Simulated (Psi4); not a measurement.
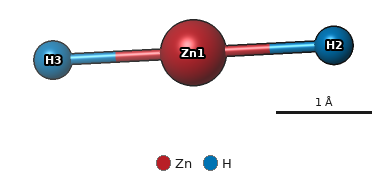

**Figure 1.** The starting structure (ball-and-stick view, seen at a tilt; atoms are numbered from 1 in the order of the input). Sticks mark near contacts.

ZnH$_{2}$: geometry relaxation (part 1 of 2)

- system: ZnH$_{2}$, SMILES [H][Zn][H]
- method: B3LYP/STO-3G, RKS (Psi4 1.11)

The run did not end well. The geometry comes from this level: GFN2-xTB.

### Input file (h2zn.inp)
```
memory 1600 MB

molecule {
  0 1
  Zn     0.000210     0.000120    -0.000080
  H     -0.018120    -0.022340     1.498900
  H      0.017920     0.022220    -1.498820
  symmetry c1
}

set basis STO-3G
set puream true
set scf_type pk
set dft_radial_points 99
set dft_spherical_points 590
set g_convergence gau_tight
set geom_maxiter 50
set d_convergence 1e-06
set maxiter 100
set mom_start 5

energy_value, wavefunction = optimize("b3lyp", return_wfn=True)
print_variables()
```

Launched with:
```bash
psi4 -n 1 h2zn.inp h2zn.out
```

### The program's output
```
Psi4 1.11 release

gradient() will perform analytic gradient computation.

   => Loading Basis Set <=

    Name: STO-3G
    Role: ORBITAL
    Keyword: BASIS

         ---------------------------------------------------------
                                   SCF
                              RKS Reference
                        1 Threads,   1525 MiB Core
         ---------------------------------------------------------

  ==> Geometry <==

    Molecular point group: c1
    Full point group: Cs

    Geometry (in Angstrom), charge = 0, multiplicity = 1:

       Center              X                  Y                   Z               Mass
    ------------   -----------------  -----------------  -----------------  -----------------
         ZN          -0.000010956833    -0.000003667973    -0.000000000000    63.929142010000
         H            0.027095053414     1.499011590491    -0.000000000000     1.007825032230
         H           -0.026400031037    -1.498778920792     0.000000000000     1.007825032230

  Running in c1 symmetry.

  Rotational constants: A = 67968048.17739  B =      3.72135  C =      3.72135 [cm^-1]
  Rotational constants: A = 2037630822856.24170  B = 111563.26498  C = 111563.25887 [MHz]
  Nuclear repulsion =   21.355811379207459

  Charge       = 0
  Multiplicity = 1
  Electrons    = 32
  Nalpha       = 16
  Nbeta        = 16

  ==> Algorithm <==

  SCF Algorithm Type is PK.
  DIIS enabled.
  MOM enabled.
  Fractional occupation disabled.
  Guess Type is SAD.
  Energy threshold   = 1.00e-08
  Density threshold  = 1.00e-06
  Integral threshold = 1.00e-12

  ==> Primary Basis <==

  Basis Set: STO-3G
    Blend: STO-3G
    Number of shells: 10
    Number of basis functions: 20
    Number of Cartesian functions: 21
    Spherical Harmonics?: true
    Max angular momentum: 2

  ==> DFT Potential <==

   => LibXC <=

    Version 7.1.2

   => Composite Functional: B3LYP <=

    B3LYP Hyb-GGA Exchange-Correlation Functional

    Deriv               =              1
    GGA                 =           TRUE
    Meta                =          FALSE

    Exchange Hybrid     =           TRUE
    MP2 Hybrid          =          FALSE

   => Exchange Functionals <=

    0.0800   Slater exchange
    0.7200         Becke 88

   => Exact (HF) Exchange <=

    0.2000               HF

   => Correlation Functionals <=

    0.1900   Vosko, Wilk & Nusair (VWN5_RPA)
    0.8100   Lee, Yang & Parr

   => LibXC Density Thresholds  <==

    XC_HYB_GGA_XC_B3LYP:  1.00E-15

   => Molecular Quadrature <=

    Radial Scheme          =       TREUTLER
    Pruning Scheme         =           NONE
    Nuclear Scheme         =       TREUTLER

    Blocking Scheme        =         OCTREE
    BS radius alpha        =              1
    Pruning alpha          =              1
    Radial Points          =             99
    Spherical Points       =            590
    Total Points           =         162176
    Total Blocks           =           1263
    Max Points             =            256
    Max Functions          =             20
    Weights Tolerance      =       1.00E-15

  ==> Integral Setup <==

  Using in-core PK algorithm.
   Calculation information:
      Number of atoms:                   3
      Number of AO shells:              10
      Number of primitives:             30
      Number of atomic orbitals:        21
      Number of basis functions:        20

      Integral cutoff                 1.00e-12
      Number of threads:                 1

  Performing in-core PK
  Using 44310 doubles for integral storage.
  We computed 1540 shell quartets total.
  Whereas there are 1540 unique shell quartets.

  ==> DiskJK: Disk-Based J/K Matrices <==

    J tasked:                  Yes
    K tasked:                  Yes
    wK tasked:                  No
    Memory [MiB]:             1070
    Schwarz Cutoff:          1E-12

  Cached 100.0% of DFT collocation blocks in 0.072 [GiB].

  Minimum eigenvalue in the overlap matrix is 2.5040852901E-01.
  Reciprocal condition number of the overlap matrix is 1.4041474594E-01.
    Using symmetric orthogonalization.

  ==> Pre-Iterations <==

  SCF Guess: Superposition of Atomic Densities via on-the-fly atomic UHF (no occupation information).

   -------------------------
    Irrep   Nso     Nmo
   -------------------------
     A         20      20
   -------------------------
    Total      20      20
   -------------------------

  ==> Iterations <==

                        Total Energy        Delta E     RMS |[F,P]|

   @RKS iter SAD: -1758.21505430274192   -1.75822e+03   0.00000e+00
   @RKS iter   1: -1758.58972174045061   -3.74667e-01   4.12368e-02 DIIS/ADIIS
   @RKS iter   2: -1744.24122346382592    1.43485e+01   5.18876e-02 DIIS/ADIIS
   @RKS iter   3: -1758.80758952267320   -1.45664e+01   3.76663e-02 DIIS/ADIIS
   @RKS iter   4: -1758.55404554518759    2.53544e-01   4.24960e-02 DIIS/ADIIS
   @RKS iter   5: -1758.60155479898458   -4.75093e-02   4.15787e-02 DIIS/ADIIS/MOM
   @RKS iter   6: -1758.59319567076886    8.35913e-03   4.17208e-02 DIIS/ADIIS/MOM
   @RKS iter   7: -1758.59190380038740    1.29187e-03   4.17463e-02 DIIS/ADIIS/MOM
   @RKS iter   8: -1758.57391264089847    1.79912e-02   4.21118e-02 DIIS/ADIIS/MOM
   @RKS iter   9: -1758.57061303418391    3.29961e-03   4.21822e-02 DIIS/ADIIS/MOM
   @RKS iter  10: -1758.57584674394752   -5.23371e-03   4.20781e-02 DIIS/ADIIS/MOM
   @RKS iter  11: -1758.57490507970238    9.41664e-04   4.20962e-02 DIIS/ADIIS/MOM
   @RKS iter  12: -1758.61981552450038   -4.49104e-02   4.12282e-02 DIIS/ADIIS/MOM
   @RKS iter  13: -1758.81513370140215   -1.95318e-01   5.10544e-03 DIIS/ADIIS/MOM
   @RKS iter  14: -1758.82527367987495   -1.01400e-02   6.59695e-04 DIIS/ADIIS/MOM
   @RKS iter  15: -1758.82529680735479   -2.31275e-05   1.91983e-04 DIIS/ADIIS/MOM
   @RKS iter  16: -1758.82530035170475   -3.54435e-06   2.78531e-06 DIIS/MOM
   @RKS iter  17: -1758.82530035255945   -8.54698e-10   2.05671e-07 DIIS/MOM
  Energy and wave function converged.

  ==> Post-Iterations <==

   Electrons on quadrature grid:
      Ntotal   =   32.0000000021 ; deviation = 2.109e-09

    Orbital Energies [Eh]
    ---------------------

    Doubly Occupied:

       1A   -342.458045     2A    -39.959483     3A    -35.862886
       4A    -35.861252     5A    -35.861252     6A     -3.715577
       7A     -2.164042     8A     -2.164042     9A     -2.162753
      10A     -0.238683    11A     -0.154761    16A      0.924026
      17A      0.924026    18A      0.929579    19A      0.929579
      20A      0.962616

    Virtual:

      12A      0.222820    13A      0.222820    14A      0.236649
      15A      0.775498

    Final Occupation by Irrep:
              A
    DOCC [    16 ]
    NA   [    16 ]
    NB   [    16 ]

  @RKS Final Energy: -1758.82530035255945

   => Energetics <=

    Nuclear Repulsion Energy =             21.3558113792074593
    One-Electron Energy =               -2526.9703974544045195
    Two-Electron Energy =                 805.8526033927325898
    DFT Exchange-Correlation Energy =     -59.0633176700949178
    Empirical Dispersion Energy =           0.0000000000000000
    VV10 Nonlocal Energy =                  0.0000000000000000
    Total Energy =                      -1758.8253003525594522

Computation Completed

Properties will be evaluated at   0.000000,   0.000000,   0.000000 [a0]

Properties computed using the SCF density matrix

 Multipole Moments:

 ------------------------------------------------------------------------------------
     Multipole            Electronic (a.u.)      Nuclear  (a.u.)        Total (a.u.)
 ------------------------------------------------------------------------------------

 L = 1.  Multiply by 2.5417464519 to convert [e a0] to [Debye]
 Dipole X            :         -0.0012900            0.0006922           -0.0005977
 Dipole Y            :         -0.0001551            0.0002317            0.0000766
 Dipole Z            :          0.0000000            0.0000000            0.0000000
 Magnitude           :                                                    0.0006026

 ------------------------------------------------------------------------------------

	total time  =          5 seconds =       0.08 minutes

         ------------------------------------------------------------
                                   SCF GRAD
         ------------------------------------------------------------

  ==> Geometry <==

    Molecular point group: c1
    Full point group: Cs

    Geometry (in Angstrom), charge = 0, multiplicity = 1:

       Center              X                  Y                   Z               Mass
    ------------   -----------------  -----------------  -----------------  -----------------
         ZN          -0.000010956833    -0.000003667973    -0.000000000000    63.929142010000
         H            0.027095053414     1.499011590491    -0.000000000000     1.007825032230
         H           -0.026400031037    -1.498778920792     0.000000000000     1.007825032230

  Nuclear repulsion =   21.355811379207459

  ==> Basis Set <==

  Basis Set: STO-3G
    Blend: STO-3G
    Number of shells: 10
    Number of basis functions: 20
    Number of Cartesian functions: 21
    Spherical Harmonics?: true
    Max angular momentum: 2

  ==> DirectJKGrad: Integral-Direct SCF Gradients <==

    Gradient:                    1
    J tasked:                  Yes
    K tasked:                  Yes
    wK tasked:                  No
    Integrals threads:           1
    Schwarz Cutoff:          1E-12

  ==> DFT Potential <==

   => LibXC <=

    Version 7.1.2

   => Composite Functional: B3LYP <=

    B3LYP Hyb-GGA Exchange-Correlation Functional

    Deriv               =              1
    GGA                 =           TRUE
    Meta                =          FALSE

    Exchange Hybrid     =           TRUE
    MP2 Hybrid          =          FALSE

   => Exchange Functionals <=

    0.0800   Slater exchange
    0.7200         Becke 88

   => Exact (HF) Exchange <=

    0.2000               HF

   => Correlation Functionals <=

    0.1900   Vosko, Wilk & Nusair (VWN5_RPA)
    0.8100   Lee, Yang & Parr

   => LibXC Density Thresholds  <==

    XC_HYB_GGA_XC_B3LYP:  1.00E-15

   => Molecular Quadrature <=

    Radial Scheme          =       TREUTLER
    Pruning Scheme         =           NONE
    Nuclear Scheme         =       TREUTLER

    Blocking Scheme        =         OCTREE
    BS radius alpha        =              1
    Pruning alpha          =              1
    Radial Points          =             99
    Spherical Points       =            590
    Total Points           =         162176
    Total Blocks           =           1263
    Max Points             =            256
    Max Functions          =             20
    Weights Tolerance      =       1.00E-15
```

Timing: the Psi4 run behind this (3 atoms in its input) lasted 29 s of wall time on one thread of Intel Xeon Platinum 8259CL (Skylake/Cascade Lake). The host was shared with other jobs, which can slow a run.
